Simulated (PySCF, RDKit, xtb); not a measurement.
# CH3OSi: a search for the lowest isomer, part 2 of 3

Only the formula CH3OSi is given (odd number of electrons). Aim: find the structure of lowest free energy at 298.15 K, then its properties.

xtb, the unnamed code and PySCF; isolated molecules.

## (7) Harmonic analysis of the finalists

The lowest few go on as finalists. In this search the thermal terms come from GFN2-xTB at its own nearest minimum. The first, c542b:

The input, start.xyz:

```xyz
6
c542b
C     -1.279136     0.579405    -0.673617
O     -0.996467    -2.114722     0.612655
Si    -1.492598    -1.306705    -0.600470
H     -1.722797     1.009559    -1.576449
H     -1.749835     1.006190     0.221346
H     -0.203182     0.795244    -0.643788
```

Command:

```
$ xtb start.xyz --gfn 2 --ohess tight --uhf 1
```

Log (excerpt; [...] marks lines left out):

```text
[...]
         ::                     SUMMARY                     ::
         :::::::::::::::::::::::::::::::::::::::::::::::::::::
         :: total energy              -9.444923495324 Eh    ::
         :: gradient norm              0.000178669636 Eh/a0 ::
         :: HOMO-LUMO gap              2.080842716682 eV    ::
         ::.................................................::
         :: SCC energy                -9.542477192478 Eh    ::
         :: -> isotropic ES            0.030426341188 Eh    ::
         :: -> anisotropic ES          0.008411699197 Eh    ::
         :: -> anisotropic XC         -0.007574212821 Eh    ::
         :: -> dispersion             -0.002358963979 Eh    ::
         :: repulsion energy           0.097553697155 Eh    ::
         :: add. restraining           0.000000000000 Eh    ::
         :: total charge              -0.000000000000 e     ::
         :::::::::::::::::::::::::::::::::::::::::::::::::::::
[...]
          | TOTAL ENERGY               -9.444923495324 Eh   |
          | TOTAL ENTHALPY             -9.401098195080 Eh   |
          | TOTAL FREE ENERGY          -9.431329621578 Eh   |
          | GRADIENT NORM               0.000178763616 Eh/α |
[...]
```

## (8) Thermal terms of the finalists

As xtb prints them, at 298.15 K, with its own treatment of low modes:

```
label           SMILES     spin  lowest mode (cm⁻¹)  zero-point (kcal/mol)  G − E (kcal/mol)
c542b          C[Si]=O  doublet                 31i                   24.6               8.5
c170b  [CH2][Si][OH] ‡  doublet                 212                   22.7               6.2
c195b     [CH2][SiH]=O  doublet                 154                   21.5               4.9
```

‡ marks the bonded skeleton alone, with all bonds drawn single: no Lewis structure was assigned that passes a check against the bond lengths.

c542b keeps an imaginary mode, a small one that points to a nearly free motion; the harmonic terms are rough for it.

## (9) The final energy

Single points at CCSD(T)/def2-SVP on the refined geometries decide the order.

c542b, CCSD(T)/def2-SVP:

The input, input.py:

```python
from pyscf import gto, scf, cc

mol = gto.M(
    atom='''
C     -1.279136     0.579405    -0.673617
O     -0.996467    -2.114722     0.612655
Si    -1.492598    -1.306705    -0.600470
H     -1.722797     1.009559    -1.576449
H     -1.749835     1.006190     0.221346
H     -0.203182     0.795244    -0.643788
''',
    spin=1,
    verbose=3,
    max_memory=3720,
    basis='def2-svp',
)

calc0 = scf.UHF(mol)
calc0.max_cycle = 100
calc0.conv_tol = 1e-09
calc0.kernel()
if not calc0.converged:
    calc0 = calc0.newton().run(calc0.mo_coeff, calc0.mo_occ)
for _ in range(3):
    mo, _, stable, _ = calc0.stability(return_status=True)
    if stable:
        break
    calc0.kernel(calc0.make_rdm1(mo, calc0.mo_occ))

mycc = cc.CCSD(calc0, frozen=7)
mycc.kernel()
e_t = mycc.ccsd_t()
e_final = mycc.e_tot + e_t
print('Final energy', e_final)
```

Command:

```
$ OMP_NUM_THREADS=2 python input.py
```

Log:

```text
WARN: HOMO -0.149409112271286 >= LUMO -0.149409112271286

converged SCF energy = -403.186579892112  <S^2> = 0.76885805  2S+1 = 2.01877
<class 'pyscf.scf.uhf.UHF'> wavefunction is stable in the internal stability analysis
E(UCCSD) = -403.6223544062251  E_corr = -0.4357745141132111
UCCSD(T) correction = -0.0156992201925632
Final energy -403.6380536264177
```

It took 14 s on 2 threads of Arm Neoverse V1, shared host; peak memory 0.47 GiB.

## (10) c542b at MP2/def2-TZVPP

The input, calc.py:

```python
from pyscf import gto, mp

system = gto.M(
    atom='''
C       -1.279136       0.579405      -0.673617
O       -0.996467      -2.114722       0.612655
Si      -1.492598      -1.306705      -0.600470
H       -1.722797       1.009559      -1.576449
H       -1.749835       1.006190       0.221346
H       -0.203182       0.795244      -0.643788
''',
    spin=1,
    basis='def2-tzvpp',
    verbose=3,
    max_memory=3720,
    charge=0,
)

calc0 = system.UHF()
calc0.conv_tol = 1e-09
calc0.max_cycle = 100
calc0.kernel()
if not calc0.converged:
    calc0 = calc0.newton().run(calc0.mo_coeff, calc0.mo_occ)
for _ in range(3):
    mo, _, stable, _ = calc0.stability(return_status=True)
    if stable:
        break
    calc0.kernel(calc0.make_rdm1(mo, calc0.mo_occ))

pt = mp.MP2(calc0, frozen=7).run()
energy = pt.e_tot
print('Final energy', energy)
```

Command:

```
$ OMP_NUM_THREADS=2 python calc.py
```

Log:

```text
WARN: HOMO -0.151279853053083 >= LUMO -0.151279853053083

converged SCF energy = -403.440213645884  <S^2> = 0.76928768  2S+1 = 2.0191956
<class 'pyscf.scf.uhf.UHF'> wavefunction is stable in the internal stability analysis
E(UMP2) = -403.953129486959  E_corr = -0.512915841074989
E(SCS-UMP2) = -403.9478913749  E_corr = -0.507677729015899
Final energy -403.95312948695886
```

Run time: 27 s. Hardware: 2 threads of Arm Neoverse V1, shared host; peak memory 0.67 GiB.

## (11) c170b at CCSD(T)/def2-SVP

The input, geometry.xyz:

```xyz
6
CH3OSi
C     -1.041143     0.964378    -0.320597
O     -1.132368    -1.800512    -0.405278
Si    -0.315815    -0.581628     0.412189
H     -2.099211     1.066876    -0.598623
H     -0.538266     1.931954    -0.215774
H     -1.700068    -1.551247    -1.147580
```

The input, run.py:

```python
from pyscf import gto, cc

system = gto.Mole()
system.atom = 'geometry.xyz'
system.verbose = 3
system.charge = 0
system.max_memory = 3720
system.basis = 'def2-svp'
system.spin = 1
system.build()

mf = system.UHF()
mf.conv_tol = 1e-09
mf.max_cycle = 100
mf.kernel()
if not mf.converged:
    mf = mf.newton().run(mf.mo_coeff, mf.mo_occ)
for _ in range(3):
    mo, _, stable, _ = mf.stability(return_status=True)
    if stable:
        break
    mf.kernel(mf.make_rdm1(mo, mf.mo_occ))

mycc = cc.CCSD(mf, frozen=7)
mycc.kernel()
e_t = mycc.ccsd_t()
e_tot = mycc.e_tot + e_t
print('E = %.10f Eh' % e_tot)
```

Command:

```
$ OMP_NUM_THREADS=2 python run.py
```

Log:

```text
WARN: HOMO -0.166831302966363 >= LUMO -0.166831302966363

converged SCF energy = -403.187853701209  <S^2> = 0.93250809  2S+1 = 2.1748638
<class 'pyscf.scf.uhf.UHF'> wavefunction is stable in the internal stability analysis
E(UCCSD) = -403.6021298437374  E_corr = -0.4142761425286033
UCCSD(T) correction = -0.0110327588205
E = -403.6131626026 Eh
```

Wall time 15 s (2 threads of Arm Neoverse V1, shared host); peak memory 0.47 GiB.

## (12) Free energies and the winner

Energies in kcal/mol from c542b; G adds the thermal terms to the CCSD(T)/def2-SVP energy. The columns left of the relaxed level are at the tight-binding geometries.

```
label           SMILES     spin  GFN2-xTB  HF/STO-3G  r2SCAN-D4/def2-SVP  PBE0-D3(BJ)/pcseg-1  HF/def2-SVP  MP2/def2-SVP  CCSD(T)/def2-SVP     G  share at equilibrium     T1
c542b          C[Si]=O  doublet       0.0        0.0                 0.0                  0.0          0.0           0.0               0.0   0.0               100.0 %  0.027
c170b  [CH2][Si][OH] ‡  doublet      38.8       10.3                18.7                 17.4         -0.8          23.0              15.6  13.3               < 0.1 %  0.036
c195b     [CH2][SiH]=O  doublet      10.7       29.3                16.9                 17.9          6.8          19.1              17.3  13.7               < 0.1 %  0.024
```

‡ marks the bonded skeleton alone, with all bonds drawn single: no Lewis structure was assigned that passes a check against the bond lengths.

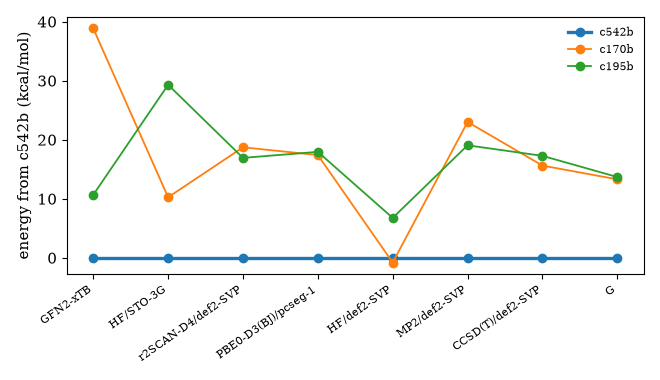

The finalists at each level, measured from c542b.

Lowest found: c542b, `C[Si]=O`, a doublet. Bond lengths: C1–Si3 1.900 Å, O2–Si3 1.540 Å, C1–H4 1.094 Å, C1–H5 1.098 Å, C1–H6 1.098 Å. Angles: C1–Si3–O2 121.0°, Si3–C1–H4 112.1°, Si3–C1–H5 107.8°, Si3–C1–H6 107.7°, H4–C1–H5 110.2°, H4–C1–H6 110.0°, H5–C1–H6 108.8°.

```xyz
6

C    -1.2791    0.5794   -0.6736
O    -0.9965   -2.1147    0.6127
Si   -1.4926   -1.3067   -0.6005
H    -1.7228    1.0096   -1.5764
H    -1.7498    1.0062    0.2213
H    -0.2032    0.7952   -0.6438
```

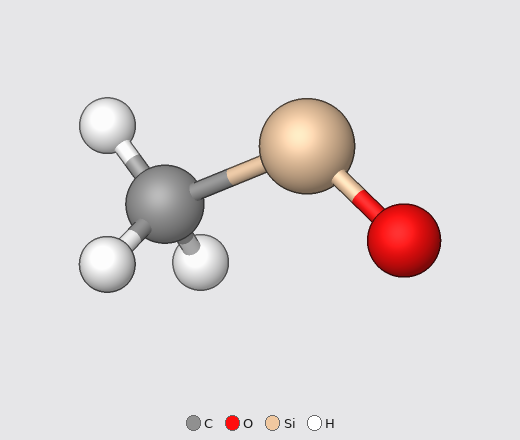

The lowest structure found, seen from a chosen angle (carbon grey, oxygen red, silicon light orange, hydrogen white).

## (13) Density, orbitals and dipole (PBE0/def2-TZVPD)

The input, job.py:

```python
import pyscf.grad
from pyscf import gto, dft

mol = gto.M(
    atom=[
    ('C', (-1.279136, 0.579405, -0.673617)),
    ('O', (-0.996467, -2.114722, 0.612655)),
    ('Si', (-1.492598, -1.306705, -0.600470)),
    ('H', (-1.722797, 1.009559, -1.576449)),
    ('H', (-1.749835, 1.006190, 0.221346)),
    ('H', (-0.203182, 0.795244, -0.643788)),
],
    spin=1,
    basis='def2-tzvpd',
    verbose=3,
    charge=0,
    max_memory=3720,
)

mf = dft.UKS(mol)
mf.xc = 'pbe0'
mf = mf.density_fit(auxbasis='def2-universal-jkfit')
mf.conv_tol = 1e-09
mf.max_cycle = 100
mf.grids.level = 3
mf.kernel()
if not mf.converged:
    mf = mf.newton().run(mf.mo_coeff, mf.mo_occ)
for _ in range(3):
    mo, _, stable, _ = mf.stability(return_status=True)
    if stable:
        break
    mf.kernel(mf.make_rdm1(mo, mf.mo_occ))

e_final = mf.e_tot
print('Final energy', e_final)
grad = mf.Gradients().kernel()
mf.analyze()
```

Command:

```
$ OMP_NUM_THREADS=2 python job.py
```

Log:

```text
WARN: HOMO -0.20587645346157 >= LUMO -0.205876453461563

converged SCF energy = -404.40555706563  <S^2> = 0.75637328  2S+1 = 2.0063632
<class 'pyscf.df.df_jk.DFUKS'> wavefunction is stable in the internal stability analysis
Final energy -404.40555706562986
--------------- DFUKS gradients ---------------
         x                y                z
0 C     0.0000282138    -0.0013291680     0.0003322412
1 O     0.0048934744    -0.0075574427     0.0118464445
2 Si    -0.0053026031     0.0048437665    -0.0119928392
3 H    -0.0012238689     0.0013985490    -0.0025044968
4 H    -0.0010603317     0.0016164916     0.0022607530
5 H     0.0027208750     0.0010503761     0.0001325937
----------------------------------------------
**** MO energy ****
                             alpha | beta                alpha | beta
MO #1   energy= -66.2813047769627  | -66.2789379040046  occ= 1 | 1
MO #2   energy= -19.1804341022158  | -19.1743522945889  occ= 1 | 1
MO #3   energy= -10.2525816640606  | -10.2480678305126  occ= 1 | 1
MO #4   energy= -5.36016101549003  | -5.35683654896469  occ= 1 | 1
MO #5   energy= -3.69701108317621  | -3.69477085003098  occ= 1 | 1
MO #6   energy= -3.69424719871658  | -3.68820704641198  occ= 1 | 1
MO #7   energy= -3.68934216135826  | -3.68673122213065  occ= 1 | 1
MO #8   energy= -0.955241170558267 | -0.939713291434927 occ= 1 | 1
MO #9   energy= -0.757649102383837 | -0.746944391692416 occ= 1 | 1
MO #10  energy= -0.481135260307099 | -0.458039444998691 occ= 1 | 1
MO #11  energy= -0.458153986110299 | -0.453601709563607 occ= 1 | 1
MO #12  energy= -0.456861879670962 | -0.452721723947016 occ= 1 | 1
MO #13  energy= -0.379379205963438 | -0.352395531195812 occ= 1 | 1
MO #14  energy= -0.333580064417148 | -0.325744196126603 occ= 1 | 1
MO #15  energy= -0.329130148486909 | -0.310579735193921 occ= 1 | 1
MO #16  energy= -0.248408061837658 | -0.12137223691132  occ= 1 | 0
MO #17  energy= -0.0727195446735038 | -0.0498372399262479 occ= 0 | 0
MO #18  energy= 0.002619143497305  | 0.0107215820278228 occ= 0 | 0
MO #19  energy= 0.0259942688051846 | 0.0369931906520188 occ= 0 | 0
MO #20  energy= 0.0372821816131223 | 0.0523442986587847 occ= 0 | 0
MO #21  energy= 0.0643542168539738 | 0.0678827735398491 occ= 0 | 0
MO #22  energy= 0.0680851368673087 | 0.0736460163124051 occ= 0 | 0
MO #23  energy= 0.078416027146179  | 0.0863263558520415 occ= 0 | 0
MO #24  energy= 0.0904579731456647 | 0.0976546224511172 occ= 0 | 0
MO #25  energy= 0.0919239594972843 | 0.0981653410523391 occ= 0 | 0
MO #26  energy= 0.107974269850558  | 0.111406479456501  occ= 0 | 0
MO #27  energy= 0.109879625285551  | 0.11395658294525   occ= 0 | 0
[... 107 lines of this table left out ...]
MO #135 energy= 5.35855074271515   | 5.37431013026092   occ= 0 | 0
MO #136 energy= 5.45979307419285   | 5.47120492669612   occ= 0 | 0
MO #137 energy= 6.24011230094839   | 6.24695429726572   occ= 0 | 0
MO #138 energy= 6.39516964848144   | 6.4127185742017    occ= 0 | 0
MO #139 energy= 6.46740999863113   | 6.48208916800438   occ= 0 | 0
MO #140 energy= 6.48572758148826   | 6.49907893711456   occ= 0 | 0
MO #141 energy= 6.6661464963345    | 6.6734860218031    occ= 0 | 0
MO #142 energy= 6.71360584373978   | 6.73461072121461   occ= 0 | 0
MO #143 energy= 6.86636698241296   | 6.86996780600459   occ= 0 | 0
MO #144 energy= 6.97685528422372   | 6.98968807567002   occ= 0 | 0
MO #145 energy= 11.3619291543244   | 11.3682385404983   occ= 0 | 0
MO #146 energy= 22.3420080401561   | 22.3466001583856   occ= 0 | 0
MO #147 energy= 43.7193247033653   | 43.7247018786481   occ= 0 | 0

To work with the spin densities directly, `use mulliken_meta_spin()` only printing them here.

 ** Mulliken spin pop alpha/beta on meta-lowdin orthogonal AOs **
 ** Mulliken Spin Density (per atom)  **
spin density of  0 C =      0.19628
spin density of  1 O =      0.20996
spin density of  2 Si =      0.58834
spin density of  3 H =     -0.00621
spin density of  4 H =      0.00648
spin density of  5 H =      0.00515
 ** Mulliken pop alpha/beta on meta-lowdin orthogonal AOs **
 ** Mulliken atomic charges   ( Nelec_alpha | Nelec_beta ) **
charge of  0C =     -0.59887  (     3.39757      3.20129 )
charge of  1O =     -0.72817  (     4.46906      4.25911 )
charge of  2Si =      0.86785  (     6.86025      6.27191 )
charge of  3H =      0.14633  (     0.42373      0.42994 )
charge of  4H =      0.15651  (     0.42499      0.41850 )
charge of  5H =      0.15635  (     0.42440      0.41925 )
Dipole moment(X, Y, Z, Debye): -0.83979,  3.25989, -2.56163
```

Run time: 2.1 min. Hardware: 2 threads of Arm Neoverse V1, shared host; peak memory 1.3 GiB.

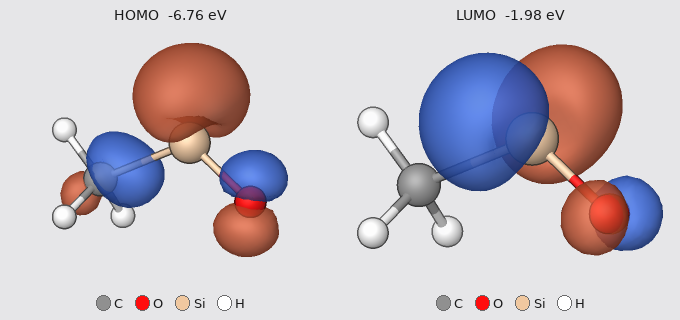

Frontier orbitals of this run (spin up), surfaces at ±0.2 Å^-3/2.

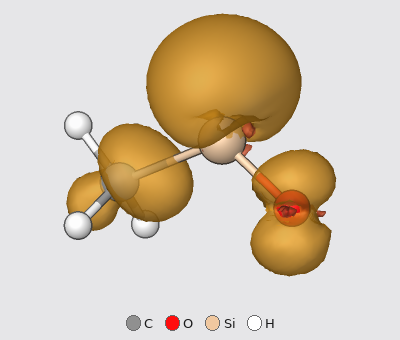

Spin density, surfaces at ±0.03 e/Å³.

## (14) Electronic excitations (TD-CAM-B3LYP/def2-SVPD)

The input, input.py:

```python
from pyscf import gto, dft, tdscf

mol = gto.M(
    atom=[
    ('C', (-1.279136, 0.579405, -0.673617)),
    ('O', (-0.996467, -2.114722, 0.612655)),
    ('Si', (-1.492598, -1.306705, -0.600470)),
    ('H', (-1.722797, 1.009559, -1.576449)),
    ('H', (-1.749835, 1.006190, 0.221346)),
    ('H', (-0.203182, 0.795244, -0.643788)),
],
    max_memory=3720,
    verbose=3,
    basis='def2-svpd',
    charge=0,
    spin=1,
)

ks = dft.UKS(mol, xc='cam-b3lyp')
ks = ks.density_fit(auxbasis='def2-universal-jkfit')
ks.max_cycle = 100
ks.grids.level = 2
ks.kernel()
if not ks.converged:
    ks = ks.newton().run(ks.mo_coeff, ks.mo_occ)

e_final = ks.e_tot
print(f'total energy: {e_final:.8f} hartree')

td = tdscf.TDA(ks)
td.nstates = 5
td.kernel()
td.analyze()
roots = td.e * 27.211386
osc = td.oscillator_strength()
print('state   eV      nm      f')
for i, (w, f) in enumerate(zip(roots, osc), 1):
    print('%3d %9.4f %8.1f %9.5f' % (i, w, 1239.842 / w, f))
```

Command:

```
$ OMP_NUM_THREADS=2 python input.py
```

Log:

```text
WARN: HOMO -0.196319610809566 >= LUMO -0.196319610809565

converged SCF energy = -404.378777708044  <S^2> = 0.75633859  2S+1 = 2.0063286
total energy: -404.37877771 hartree
Excitation energies (eV)
[2.95851562 3.3220614  3.49432731 4.43309555 4.8470925 ]

** Excitation energies and oscillator strengths **
state   eV      nm      f
  1    2.9585    419.1   0.01363
  2    3.3221    373.2   0.01837
  3    3.4943    354.8   0.00877
  4    4.4331    279.7   0.01724
  5    4.8471    255.8   0.00576
```

Wall time 88 s (2 threads of Arm Neoverse V1, shared host); peak memory 0.43 GiB.

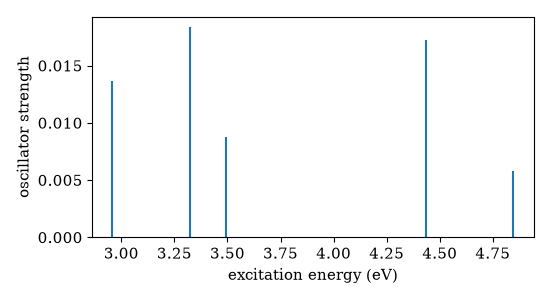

Vertical excitations as sticks.

The roots found:

```
excited state  energy (eV)  strength
            1        2.959    0.0136
            2        3.322    0.0184
            3        3.494    0.0088
            4        4.433    0.0172
            5        4.847    0.0058
```

## (15) The cation at the same geometry (PBE0/def2-TZVPD)

The input, mol.xyz:

```xyz
6

C     -1.279136     0.579405    -0.673617
O     -0.996467    -2.114722     0.612655
Si    -1.492598    -1.306705    -0.600470
H     -1.722797     1.009559    -1.576449
H     -1.749835     1.006190     0.221346
H     -0.203182     0.795244    -0.643788
```

The input, input.py:

```python
from pyscf import gto, dft

mol = gto.M(
    atom='mol.xyz',
    spin=0,
    verbose=3,
    basis='def2-tzvpd',
    charge=1,
    max_memory=3720,
)

mf = dft.RKS(mol)
mf.xc = 'pbe0'
mf = mf.density_fit(auxbasis='def2-universal-jkfit')
mf.max_cycle = 100
mf.conv_tol = 1e-09
mf.grids.level = 3
mf.kernel()
if not mf.converged:
    mf = mf.newton().run(mf.mo_coeff, mf.mo_occ)

energy = mf.e_tot
print('E(%s) = %.9f' % ('PBE0', energy))
```

Command:

```
$ OMP_NUM_THREADS=2 python input.py
```

Log:

```text
converged SCF energy = -404.071393662245
E(PBE0) = -404.071393662
```

It took 6.6 s on 2 threads of Arm Neoverse V1, shared host; peak memory 0.53 GiB.

## (16) The anion at the same geometry (PBE0/def2-TZVPD)

The input, geometry.xyz:

```xyz
6
CH3OSi
C     -1.279136     0.579405    -0.673617
O     -0.996467    -2.114722     0.612655
Si    -1.492598    -1.306705    -0.600470
H     -1.722797     1.009559    -1.576449
H     -1.749835     1.006190     0.221346
H     -0.203182     0.795244    -0.643788
```

The input, input.py:

```python
from pyscf import gto, dft

system = gto.M(
    atom='geometry.xyz',
    basis='def2-tzvpd',
    max_memory=3720,
    charge=-1,
    spin=0,
    verbose=3,
)

calc0 = dft.RKS(system)
calc0.xc = 'pbe0'
calc0 = calc0.density_fit(auxbasis='def2-universal-jkfit')
calc0.grids.level = 3
calc0.conv_tol = 1e-09
calc0.max_cycle = 100
calc0.kernel()
if not calc0.converged:
    calc0 = calc0.newton().run(calc0.mo_coeff, calc0.mo_occ)

energy = calc0.e_tot
print('E = %.10f Eh' % energy)
```

Command:

```
$ OMP_NUM_THREADS=2 python input.py
```

Log:

```text
converged SCF energy = -404.460089900706
E = -404.4600899007 Eh
```

Run time: 6.3 s. Hardware: 2 threads of Arm Neoverse V1, shared host; peak memory 0.53 GiB.

[end of part 2 of 3]
